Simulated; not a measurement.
**1T-CaCl2 monolayer in a perpendicular field**

Aim: how the 1T-CaCl2 monolayer screens a field along its normal, and what the field does to its bands. A positive field points along +c.

Program: an electronic-structure code. Level of theory: plane-wave DFT, PBE-D3(BJ), built-in PAW, in the first sound run; inputs show where later runs differ. Results are calculated unless marked as measured.

**1. The structure**

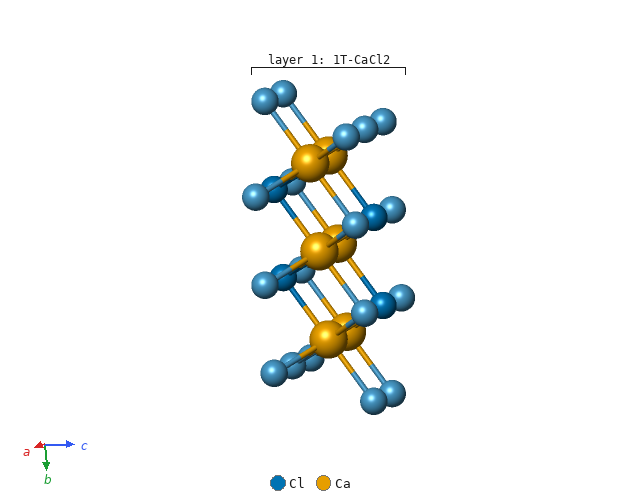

The starting structure, seen from the side, with the c axis across the page (chlorine blue, calcium orange). 1×2×1 cells are drawn. Some periodic images of atoms are drawn too.

The cell holds 3 atoms: 2 Cl and 1 Ca. Cell: a = 3.762 Å, b = 3.762 Å, c = 21.247 Å, α = 90.0°, β = 90.0°, γ = 120.0°. Vacuum lies along c.

**2. Relaxing the slab**

The starting cell is a guess, so the in-plane lattice and the atoms are relaxed first, with the slab cut off from its images along the normal. The program lengthens the vector along the normal by itself, so c and the volume that it reports differ from the typed ones.

Contents of input.yaml:

```yaml
crystal:
  lattice:
    - [3.762452, 0.0, 0.0]
    - [-1.881226, 3.2583790125, 0.0]
    - [0.0, 0.0, 21.2473141615]
  atoms:
    - { symbol: Cl, position: [0.6666666667, 0.3333333333, 0.4235829494] }
    - { symbol: Ca, position: [0.0, 0.0, 0.5] }
    - { symbol: Cl, position: [0.3333333333, 0.6666666667, 0.5764170506] }
  periodic: [true, true, false]
kpoints:
  mp_grid: { grid: [12, 12, 1] }
hamiltonian:
  xc: pbe
  dispersion: d3bj
scf:
  occupations: { method: fermi_dirac, width: 0.05 }
  convergence: { dr2_threshold: 1.0e-09 }
relax:
  f_tol: 0.004
  max_steps: 90
  cell: {}
output:
  write_potential: true
  write_density: true
  volumetric_format: npy
```

Run with:

```bash
> dft run input.yaml --threads 2 --pin off --max-ram 3072MiB --backend cpu --events-out ev --progress --plain --runs-dir out
```

Numbers of over 12 decimals in the logs are rounded to 6 here.

What it wrote:

```text
Warning: crystal.periodic: the lattice vector that does not repeat stood 0.000° off the slab's normal, 21.247 Å along it as the deck builds it. The run solves the slab on a vector along the normal, 30.295 Å long, with every atom where it was (on the deck's vector they left 18.00 Å outside them, and the widest stretch free of ions among them is 1.62 Å). A fractional position that the run reports is one of the run's ce [...]
Warning: relax.cell: scf.convergence.dr2_threshold = 1e-9 eV is looser than the 1.70948613632e-10 eV advised for a relaxation that steers and ends on the stress (1e-10 eV for each atom of the cell: 3, times the square of relax.cell.stress_2d_tol = 0.05 N/m over 13.2 Å (the atoms' height at the walk's start and 5 Å past either face), 3.774e-2 GPa, over a crystal's default 0.05). What an SCF threshold leaves in a stress goes as its square root, and in the free energy as the threshold itself, and one threshold admits the most on a small cell: [figures from the program's tests cut] Set scf.convergence.dr2_threshold to 1.70948613632e-10 eV or tighter. [rest of the remark cut]
crystal.periodic: the lattice vector that does not repeat stood 0.000° off the slab's normal, 21.247 Å along it as the deck builds it. The run solves the slab on a vector along the normal, 30.295 Å long, with every atom where it was (on the deck's vector they left 18.00 Å outside them, and the widest stretch free of ions among them is 1.62 Å). A fractional position that the run reports is one of the run's cell, which [...]
Engine: dft, aarch64-unknown-linux-gnu
Pseudopotentials: kind: paw
Pseudopotential: Cl, paw, valence charge 7, recommended cutoff 420 eV (normal), Cl.paw
Pseudopotential: Ca, paw, valence charge 10, recommended cutoff 420 eV (normal), Ca.paw
Functional definition: PBE
  parameter kappa = 0.804
  parameter beta = 0.066725
  exchange = pbe_x(kappa = kappa, mu = beta*pi^2/3)
  correlation = pbe_c(beta = beta)
Crystal: 3 atoms, lattice volume = 371.397 Å³
Basis set: ecut = 420 eV, 7301 PW (Γ), exchange–correlation on 54×54×432 points (8 copies of the dense FFT grid, shifted against one another)
Bands: 16, of which v1, the nominal top of the filled ones, is band 12 counted from 1 (11 counted from 0)
Symmetry: 12 space group operations
Space group: P-3m1 (ITA 164), of the structure as read, at distance tolerance 7.2e-5 Å
k-points: 19 of 144
Non-local potential: Cl, projectors of the file, l = 0: 2, l = 1: 2, l = 2: 2
Non-local potential: Ca, projectors of the file, l = 0: 3, l = 1: 2, l = 2: 2
PAW form: soft (Blöchl's): semilocal exchange-correlation on the pseudo side does not see the compensation charge
PAW one-centre angular grid: Cl, 110 points (default); XC on 64 Gauss nodes
PAW one-centre angular grid: Ca, 110 points (default); XC on 64 Gauss nodes
Initial density: superposition of atomic densities (neutral atoms: chi_scale 0, normalization atom), corrected by the library's trained network
Initial wavefunctions: pseudopotential atomic-orbital guess
Functional: x = pbe(κ = 0.804, μ = 0.219515), c = pbe(β = 0.066725)
SCF iter   1: F=—  HF=-3983.300106 eV  |F-HF|=—  |Δ(HF+E_count)|=         —  Δρ=3.59e-4  dr2=1.42e-3  ethr=1.77e-3  ⟨swp⟩=20.7  Hψ=3821  notcnv=0
preconditioner: auto → none  [insulator: Δε(μ)=5.040 eV  Ē_g=10.831 eV  σ=0.050 eV  W_gap=1.00  n_scr=16 (ndim 8)  ℏωp=7.7 eV  f_vac=0.774  D(μ)=0.00/eV (n_scr^D=0)  ε∞_Penn≈1.5]
SCF iter   2: F=—  HF=-3983.301305 eV  |F-HF|=—  |Δ(HF+E_count)|=   1.20e-3  Δρ=2.21e-4  dr2=4.20e-4  ethr=5.93e-6  ⟨swp⟩=3.7  Hψ=969  notcnv=0
SCF iter   3: F=—  HF=-3983.301468 eV  |F-HF|=—  |Δ(HF+E_count)|=   1.62e-4  Δρ=1.33e-4  dr2=1.55e-4  ethr=1.75e-6  ⟨swp⟩=3.0  Hψ=503  notcnv=0
SCF iter   4: F=—  HF=-3983.301536 eV  |F-HF|=—  |Δ(HF+E_count)|=   6.79e-5  Δρ=3.77e-5  dr2=6.88e-6  ethr=6.46e-7  ⟨swp⟩=2.7  Hψ=488  notcnv=0
SCF iter   5: F=—  HF=-3983.301602 eV  |F-HF|=—  |Δ(HF+E_count)|=   6.60e-5  Δρ=8.42e-6  dr2=1.57e-7  ethr=2.87e-8  ⟨swp⟩=3.0  Hψ=574  notcnv=0
SCF iter   6: F=—  HF=-3983.301697 eV  |F-HF|=—  |Δ(HF+E_count)|=   9.53e-5  Δρ=1.86e-6  dr2=1.36e-8  ethr=6.53e-10  ⟨swp⟩=2.7  Hψ=601  notcnv=0
SCF iter   7: F=-3983.301697 eV  HF=-3983.301697 eV  |F-HF|=2.54e-10  |Δ(HF+E_count)|=   2.47e-9  Δρ=4.77e-7  dr2=9.56e-10  ethr=4.17e-12  ⟨swp⟩=8.8  Hψ=2518  notcnv=0
SCF 1 converged in 7 iterations: F = -3983.301697 eV  dr2 = 9.56e-10
  greatest PAW one-centre occupation: 0.995 electrons in one spin orbital (limit 2), on the Ca atom at site 1 (counted from 0), in its partial waves of l = 0
relax step   1: F+E_penalty+E_count = -3983.30169689 eV  Δ(F+E_penalty+E_count) = +0.000e0 eV  max|allowed force component| = 3.158e-1 eV/Å  Δτ_max = 0.0000 Å  P = +2.470 N/m  Ω = 371.397 Å³  fix = [c, alpha, beta]  reactions: c +0.000 N/m  (7 SCF iters, accepted)
Crystal: 3 atoms, lattice volume = 403.849 Å³
Basis set: ecut = 420 eV, 7973 PW (Γ), exchange–correlation on 54×54×432 points (8 copies of the dense FFT grid, shifted against one another)
Initial density: handed on by an earlier stage of this run
Initial wavefunctions: those handed on with the density
iter 1 solved again at ethr=3.81e-4 eV; its pass at ethr=3.10e-3 eV (dr2=9.14e-2 eV) is discarded
SCF iter   1: F=—  HF=-3983.469136 eV  |F-HF|=—  |Δ(HF+E_count)|=         —  Δρ=3.14e-3  dr2=9.05e-2  ethr=3.81e-4  ⟨swp⟩=2.1  Hψ=3054  notcnv=0
preconditioner: auto → none  [insulator: Δε(μ)=5.616 eV  Ē_g=10.897 eV  σ=0.050 eV  W_gap=1.00  n_scr=16 (ndim 8)  ℏωp=7.4 eV  f_vac=0.789  D(μ)=0.00/eV (n_scr^D=0)  ε∞_Penn≈1.5]
SCF iter   2: F=—  HF=-3983.449555 eV  |F-HF|=—  |Δ(HF+E_count)|=   1.96e-2  Δρ=1.67e-3  dr2=1.60e-2  ethr=3.77e-4  ⟨swp⟩=3.1  Hψ=569  notcnv=0
SCF iter   3: F=—  HF=-3983.445282 eV  |F-HF|=—  |Δ(HF+E_count)|=   4.27e-3  Δρ=6.85e-4  dr2=1.91e-3  ethr=6.68e-5  ⟨swp⟩=3.2  Hψ=645  notcnv=0
SCF iter   4: F=—  HF=-3983.445224 eV  |F-HF|=—  |Δ(HF+E_count)|=   5.75e-5  Δρ=2.09e-4  dr2=1.43e-4  ethr=7.98e-6  ⟨swp⟩=2.8  Hψ=588  notcnv=0
SCF iter   5: F=—  HF=-3983.445228 eV  |F-HF|=—  |Δ(HF+E_count)|=   3.53e-6  Δρ=5.27e-5  dr2=7.93e-6  ethr=5.94e-7  ⟨swp⟩=3.0  Hψ=646  notcnv=0
SCF iter   6: F=—  HF=-3983.445231 eV  |F-HF|=—  |Δ(HF+E_count)|=   3.63e-6  Δρ=1.22e-5  dr2=5.33e-7  ethr=3.31e-8  ⟨swp⟩=2.7  Hψ=537  notcnv=0
SCF iter   7: F=—  HF=-3983.445328 eV  |F-HF|=—  |Δ(HF+E_count)|=   9.66e-5  Δρ=4.23e-6  dr2=5.67e-8  ethr=2.22e-9  ⟨swp⟩=2.2  Hψ=532  notcnv=0
SCF iter   8: F=—  HF=-3983.445328 eV  |F-HF|=—  |Δ(HF+E_count)|=   8.51e-9  Δρ=9.13e-7  dr2=3.92e-9  ethr=2.36e-10  ⟨swp⟩=2.8  Hψ=585  notcnv=0
[...]
SCF iter   1: F=—  HF=-3983.491302 eV  |F-HF|=—  |Δ(HF+E_count)|=         —  Δρ=6.79e-4  dr2=6.29e-3  ethr=2.56e-5  ⟨swp⟩=2.2  Hψ=2787  notcnv=0
preconditioner: auto → none  [insulator: Δε(μ)=5.857 eV  Ē_g=10.948 eV  σ=0.050 eV  W_gap=1.00  n_scr=16 (ndim 8)  ℏωp=7.3 eV  f_vac=0.787  D(μ)=0.00/eV (n_scr^D=0)  ε∞_Penn≈1.4]
SCF iter   2: F=—  HF=-3983.489919 eV  |F-HF|=—  |Δ(HF+E_count)|=   1.38e-3  Δρ=3.64e-4  dr2=1.35e-3  ethr=2.56e-5  ⟨swp⟩=2.1  Hψ=502  notcnv=0
SCF iter   3: F=—  HF=-3983.489619 eV  |F-HF|=—  |Δ(HF+E_count)|=   3.00e-4  Δρ=1.33e-4  dr2=9.86e-5  ethr=5.62e-6  ⟨swp⟩=3.4  Hψ=563  notcnv=0
SCF iter   4: F=—  HF=-3983.489660 eV  |F-HF|=—  |Δ(HF+E_count)|=   4.09e-5  Δρ=3.09e-5  dr2=3.60e-6  ethr=4.11e-7  ⟨swp⟩=3.1  Hψ=640  notcnv=0
SCF iter   5: F=—  HF=-3983.489661 eV  |F-HF|=—  |Δ(HF+E_count)|=   1.32e-6  Δρ=9.32e-6  dr2=2.23e-7  ethr=1.50e-8  ⟨swp⟩=2.0  Hψ=508  notcnv=0
SCF iter   6: F=—  HF=-3983.489764 eV  |F-HF|=—  |Δ(HF+E_count)|=   1.03e-4  Δρ=1.37e-6  dr2=7.51e-9  ethr=9.29e-10  ⟨swp⟩=3.4  Hψ=624  notcnv=0
SCF iter   7: F=-3983.489764 eV  HF=-3983.489764 eV  |F-HF|=2.55e-11  |Δ(HF+E_count)|=  1.05e-10  Δρ=4.03e-7  dr2=5.03e-10  ethr=4.17e-12  ⟨swp⟩=11.1  Hψ=2294  notcnv=0
SCF 3 converged in 7 iterations: F = -3983.489764 eV  dr2 = 5.03e-10
relax step   3: F+E_penalty+E_count = -3983.48976421 eV  Δ(F+E_penalty+E_count) = -4.444e-2 eV  max|allowed force component| = 1.577e-1 eV/Å  Δτ_max = 0.0073 Å  P = +0.986 N/m  Ω = 419.139 Å³  energy of the carried Pulay correction = -2.274e-4 eV  fix = [c, alpha, beta]  reactions: c +0.000 N/m  (7 SCF iters, accepted)
[...]
relax step   4: F+E_penalty+E_count = -3983.50424988 eV  Δ(F+E_penalty+E_count) = -1.449e-2 eV  max|allowed force component| = 1.971e-2 eV/Å  Δτ_max = 0.0058 Å  P = +0.101 N/m  Ω = 433.324 Å³  energy of the carried Pulay correction = -2.898e-4 eV  fix = [c, alpha, beta]  reactions: c +0.000 N/m  (7 SCF iters, accepted)
[...]
relax step   5: F+E_penalty+E_count = -3983.50441382 eV  Δ(F+E_penalty+E_count) = -1.639e-4 eV  max|allowed force component| = 1.244e-3 eV/Å  Δτ_max = 0.0015 Å  P = +0.006 N/m  Ω = 434.616 Å³  energy of the carried Pulay correction = -2.953e-4 eV  fix = [c, alpha, beta]  reactions: c +0.000 N/m  (6 SCF iters, accepted)
Basis set: ecut = 420 eV, 8489 PW (Γ), exchange–correlation on 60×60×432 points (8 copies of the dense FFT grid, shifted against one another)
Initial wavefunctions: pseudopotential atomic-orbital guess (no wavefunctions were taken with the density)
iter 1 solved again at ethr=1.31e-5 eV; its pass at ethr=3.10e-3 eV (dr2=3.15e-3 eV) is discarded
SCF iter   1: F=—  HF=-3983.504981 eV  |F-HF|=—  |Δ(HF+E_count)|=         —  Δρ=6.64e-5  dr2=2.17e-6  ethr=1.31e-5  ⟨swp⟩=4.1  Hψ=4550  notcnv=0
eigensolver tolerance schedule: the retry pair's looser diagonalisation over-reported the residual by 1451.18 of it (diagonalisation noise at an unbounded share of the residual, at the tolerance the schedule requests for it); recorded, not acted on — ethr = c·dr2/N_el stays at c = 1.0e-1
preconditioner: auto → none  [insulator: Δε(μ)=5.795 eV  Ē_g=10.749 eV  σ=0.050 eV  W_gap=1.00  n_scr=16 (ndim 8)  ℏωp=7.1 eV  f_vac=0.787  D(μ)=0.00/eV (n_scr^D=0)  ε∞_Penn≈1.4]
SCF iter   2: F=—  HF=-3983.505243 eV  |F-HF|=—  |Δ(HF+E_count)|=   2.62e-4  Δρ=3.25e-5  dr2=5.34e-7  ethr=9.03e-9  ⟨swp⟩=4.2  Hψ=845  notcnv=0
SCF iter   3: F=—  HF=-3983.505322 eV  |F-HF|=—  |Δ(HF+E_count)|=   7.93e-5  Δρ=6.54e-6  dr2=3.10e-7  ethr=2.23e-9  ⟨swp⟩=2.6  Hψ=566  notcnv=0
SCF iter   4: F=—  HF=-3983.505324 eV  |F-HF|=—  |Δ(HF+E_count)|=   1.50e-6  Δρ=1.52e-6  dr2=4.41e-9  ethr=1.29e-9  ⟨swp⟩=2.2  Hψ=437  notcnv=0
SCF iter   5: F=-3983.505324 eV  HF=-3983.505324 eV  |F-HF|=1.25e-8  |Δ(HF+E_count)|=   3.02e-7  Δρ=4.22e-7  dr2=5.32e-10  ethr=4.17e-12  ⟨swp⟩=17.8  Hψ=2931  notcnv=0
SCF 6 converged in 5 iterations: F = -3983.505324 eV  dr2 = 5.32e-10
relax step   6: F+E_penalty+E_count = -3983.50532416 eV  Δ(F+E_penalty+E_count) = -9.103e-4 eV  max|allowed force component| = 1.320e-3 eV/Å  Δτ_max = 0.0000 Å  P = +0.020 N/m  Ω = 434.616 Å³  fix = [c, alpha, beta]  reactions: c +0.000 N/m  stress off target by 2.04e-2 N/m on what of the cell is left free  SCF on the basis re-selected at this cell (its energy is not comparable with the rows above)  (5 SCF iters)
basis re-selected at this cell: Δ(F+E_penalty+E_count) = -9.103e-4 eV, ΔP = +0.015 N/m vs the last step (what re-selecting the basis moved, of the pressure what is left beyond the Pulay correction that the steps carried, after the strain that the cell walked since its last selection, with what the two solves' SCF thresholds leave and, on support functions, any second-order correction that the steps lacked; it is no measure of the basis error at this ecutwfc). The dense FFT grid was sized anew with the basis: this SCF ran on 30×30×216 points, the steps before it on 27×27×216, so part of this shift can come from that change (see relax.cell in the input reference). [rest of the remark cut]
WARN: The output density's exchange-correlation potential varies sharply where the density is thin. Do not read a vacuum level from v_tot or v_xc, or from such a field of the output density. On a cell that repeats whose density bears no net charge and no dipole along the vacuum's axis use v_es (v_loc + v_h of the components); under efield.dipole_correction with no amplitude use v_es + v_field, which holds any externa [...]
SCF converged after 5 iterations
Free energy (F): -3983.505324 eV
Harris-Foulkes:  -3983.505324 eV  (|F-HF|=1.25e-8)
Internal energy: -3983.505324 eV  (E = F + TS)
E sigma→0 (E₀):  -3983.505324 eV
Fermi energy:    -5.283233 eV
--- Per-component energies (eV) ---
  E_band       = -446.501698
  E_kinetic    = 601.184354
  E_local      = -23743.789561  (includes V_loc(G=0)·N_el)
  E_nonlocal   = 120.311300
  E_hartree    = 11525.423768
  E_xc         = -352.706448
  E_vxc        = -416.759726  (∫ρ·V_xc dr)
  E_paw        = -2176.987429  (= ΣΔE_a)
  E_vpaw       = -58.294777  (= ΣTr[D̂ρ^β])
  E_aug_tail   = 0.000174  (compensation charges beyond the density's cutoff)
  E_ewald      = 10043.504907
  E_disp       = -0.446389  (pairwise vdW)
  E_smearing   = -0.000000  (= −TS)
  E_closure    = -0.000000  (closes the sum)
  Σ components = -3983.505324   (vs F -3983.505324, Δ=0.00e0)
--- Forces (eV/Å), atoms counted from 1 ---
  atom   1  Cl    -0.00000000     0.00000000     0.00131996
  atom   2  Ca     0.00000000     0.00000000     0.00000000
  atom   3  Cl     0.00000000    -0.00000000    -0.00131996
  max |Σ_I F_I| component: 2.31e-18 eV/Å
--- 2D stress c σ (N/m, compression-positive) ---
        0.020368       0.000000       0.000000
        0.000000       0.020368      -0.000000
        0.000000      -0.000000       0.000000
  P = ½ c Tr σ = 0.0204 N/m
--- Band table (eV; the first three rows and the last of 19) ---
  k-point 0: bands = [... 8 lower, -9.0842, -8.3418, -8.3051, -8.3051, -2.0118, -1.7052, -1.7052, -1.1108]
  k-point 1: bands = [... 8 lower, -9.0769, -8.4176, -8.3371, -8.2933, -1.8741 (-1.8741°), -1.7413 (-1.7413°), -1.6293, -1.1015]
  k-point 2: bands = [... 8 lower, -9.0560, -8.6803, -8.4232, -8.2285, -1.9629, -1.4216 (-1.4216°), -1.3845, -1.0756]
  k-point 18: bands = [... 8 lower, -9.5391, -8.8553, -8.6719, -8.6719, -1.4461, -1.2506, -1.2506, -0.0280]
  ° read free of the cell's end (the report's vacuum.weakly_bound_levels)
--- Relaxed structure (5 steps of the walk, 5 accepted, 1 SCFs on fresh bases) ---
  F+E_penalty+E_count = -3983.50532416 eV   max|allowed force component| = 1.320e-3 eV/Å   (the final SCF, on the basis selected at the relaxed cell)
  cell:  # Å, volume = 434.6163 Å³
    - [4.070098, 0, 0]
    - [-2.035049, 3.524808, 0]
    - [0, 0, 30.294628]
  atoms:
    - { symbol: Cl, position: [0.666667, 0.333333, 0.303813] }
    - { symbol: Ca, position: [0, 0, 0.350678] }
    - { symbol: Cl, position: [0.333333, 0.666667, 0.397543] }
```

Wall time 26 s (2 threads of Arm Neoverse V1, shared host); peak memory 0.61 GiB; 50 s of CPU time.

Step by step:

| step | energy less that of the first step (eV) | largest force component (eV/Å) | volume (Å³) |
| --- | --- | --- | --- |
| 1 | 0.0000 | 0.3158 | 371.40 |
| 2 | -0.1436 | 0.3247 | 403.85 |
| 3 | -0.1881 | 0.1577 | 419.14 |
| 4 | -0.2026 | 0.0197 | 433.32 |
| 5 | -0.2027 | 0.0012 | 434.62 |
| 6* | -0.2036 | 0.0013 | 434.62 |

Relaxation steps marked * repeat the geometry before them on a plane-wave basis chosen anew for their cell, so energy and pressure can jump there.

Forces are held to the 12 operations that the run works with; a distortion that breaks them can't arise in this run.

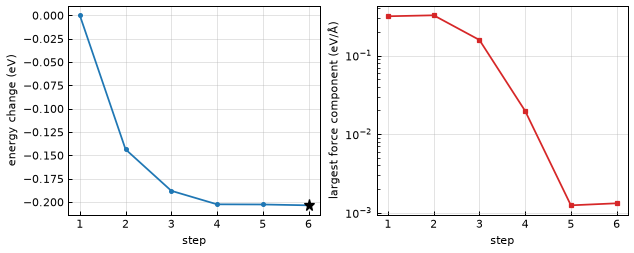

Energy and largest force along the relaxation. Stars mark steps on a basis chosen anew.

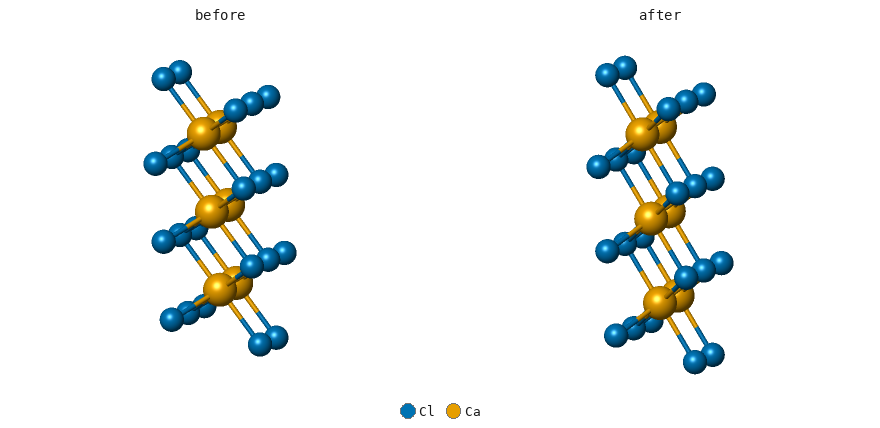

The structure before and after the relaxation, drawn at the same scale.

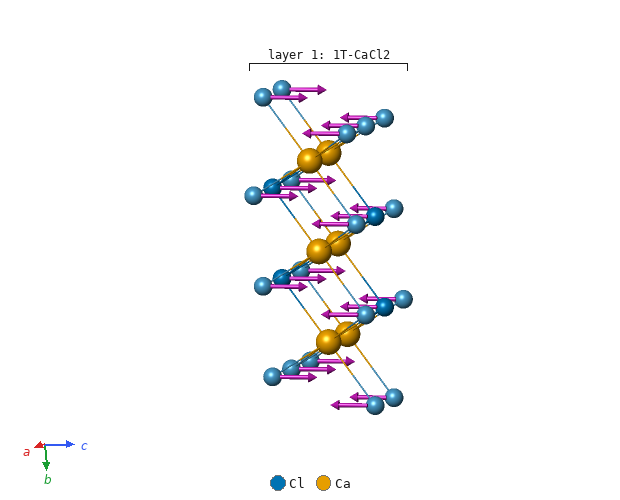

Displacements in the relaxation, exaggerated, measured against the changing cell; the longest in the cell stands for 0.20 Å. 1×2×1 cells are drawn. Some periodic images of atoms are drawn too.

```csv
cell as run,before,after,change
a (Å),3.762,4.070,+8.2 %
b (Å),3.762,4.070,+8.2 %
```

The atoms that moved most (Å, along periodic axes as changes of fractional coordinates times the final cell, across vacuum about the mean position):

| atom | dx | dy | dz | length |
| --- | --- | --- | --- | --- |
| Cl3 | 0.000 | 0.000 | -0.204 | 0.204 |
| Cl1 | 0.000 | 0.000 | 0.204 | 0.204 |

Final coordinates:

```xyz
3
Lattice="4.0701 0.0000 0.0000 -2.0350 3.5248 0.0000 0.0000 0.0000 30.2946" Properties=species:S:1:pos:R:3
Cl    2.0350    1.1749    9.2039
Ca    0.0000    0.0000   10.6237
Cl    0.0000    2.3499   12.0434
```

This step gave:

* gap on the k-mesh: 5.795 eV

The lattice constant a goes from 3.762 to 4.070 Å.

[end of part 1 of 3]

[Logs are printed without paths, hosts, clocks, repeated set-up lines and the standing remarks that a program may print on its own settings, such as how far it seeks lower states.]

[Hosts, paths, dates, database ids (printed as entryN), source tags and the programs' standing remarks are cut or masked in the printed files.]

[Maps of the electrostatic potential energy from the program leave out the sawtooth potential of an applied field or a dipole correction, so their vacuum need not be flat; planar profiles and work functions include it.]
